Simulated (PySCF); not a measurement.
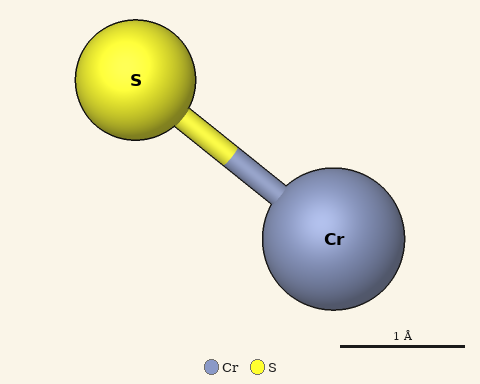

A diatomic species, drawn at its CCSD/def2-TZVPP (ROHF) bond length. The species is neutral and a spin quintet. Singly occupied orbitals: π↑ δ↑↑ σ↑. Program: PySCF 2.14.0; Cr def2-TZVPP, S def2-TZVPP; non-relativistic.

Give the equilibrium distance, the harmonic wavenumber and the dissociation energy to ground-configuration atoms with B2PLYP/def2-TZVPP (UKS); CCSD/def2-TZVPP (ROHF); HF/def2-TZVPP (ROHF); PBE/def2-TZVPP (UKS); PBE0/def2-TZVPP (UKS); PW91/def2-TZVPP (UKS); SCS-MP2/def2-TZVPP (ROHF); r2SCAN/def2-TZVPP (UKS); wB97M-V/def2-TZVPP (UKS).

The species is CrS.

```json
{"level": "B2PLYP/def2-TZVPP (UKS)", "r_e (Å)": "2.087", "ω_e (cm⁻¹)": "371", "D_e (eV)": "2.97"}
{"level": "CCSD/def2-TZVPP (ROHF)", "r_e (Å)": "2.077", "ω_e (cm⁻¹)": "489", "D_e (eV)": "2.36"}
{"level": "HF/def2-TZVPP (ROHF)", "r_e (Å)": "2.153", "ω_e (cm⁻¹)": "495", "D_e (eV)": "−0.06"}
{"level": "PBE/def2-TZVPP (UKS)", "r_e (Å)": "2.070", "ω_e (cm⁻¹)": "467", "D_e (eV)": "3.60"}
{"level": "PBE0/def2-TZVPP (UKS)", "r_e (Å)": "2.120", "ω_e (cm⁻¹)": "404", "D_e (eV)": "2.97"}
{"level": "PW91/def2-TZVPP (UKS)", "r_e (Å)": "2.068", "ω_e (cm⁻¹)": "468", "D_e (eV)": "3.62"}
{"level": "SCS-MP2/def2-TZVPP (ROHF)", "r_e (Å)": "2.045", "ω_e (cm⁻¹)": "502", "D_e (eV)": "2.30"}
{"level": "r2SCAN/def2-TZVPP (UKS)", "r_e (Å)": "2.093", "ω_e (cm⁻¹)": "439", "D_e (eV)": "3.27"}
{"level": "wB97M-V/def2-TZVPP (UKS)", "r_e (Å)": "2.126", "ω_e (cm⁻¹)": "389", "D_e (eV)": "3.05"}
```

The run warned: large T1 diagnostic. The determinant isn't a pure spin state (⟨S²⟩ up to 6.75).
